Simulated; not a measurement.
# Atomic motion in the optical modes of ScAs

ScAs (space group P6₃/mmc, No. 194), with a = 4.601 Å and c = 5.326 Å. Drawn are two of the zone-centre modes. The arrows give direction and relative size of each atom's displacement. Modes computed with PBEsol by linear response (a plane-wave cutoff of 1143 eV and 12 × 12 × 8 k-points), at the computed lattice constants.

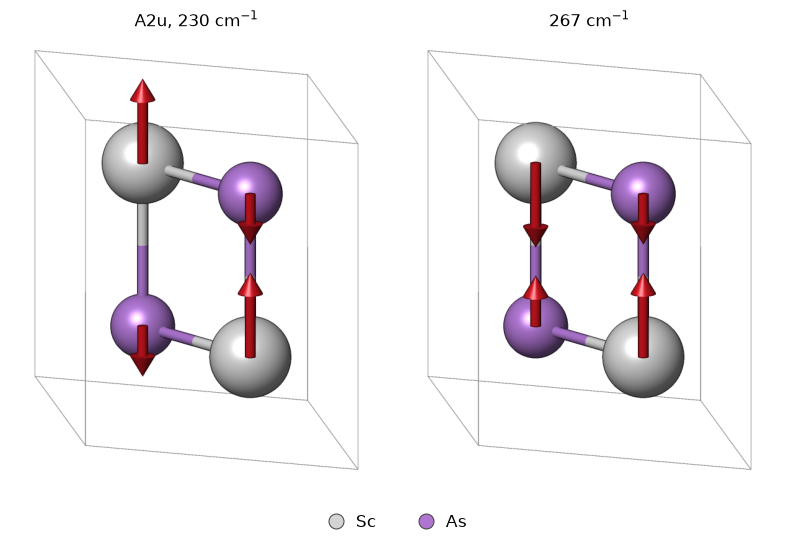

The A2u mode at 230 cm⁻¹: Sc has 62 % of the kinetic energy. The mode at 267 cm⁻¹: Sc has 63 % of the kinetic energy.

The structure was drawn up for calculations; no measured crystal of this kind stands behind it.

The run (DFPT phonons, PBEsol, ScAs, 4 atoms, k-mesh 12×12×8, cutoff 1142.9 eV) took 6.4 min on 4 threads of Arm Neoverse V1, shared host.
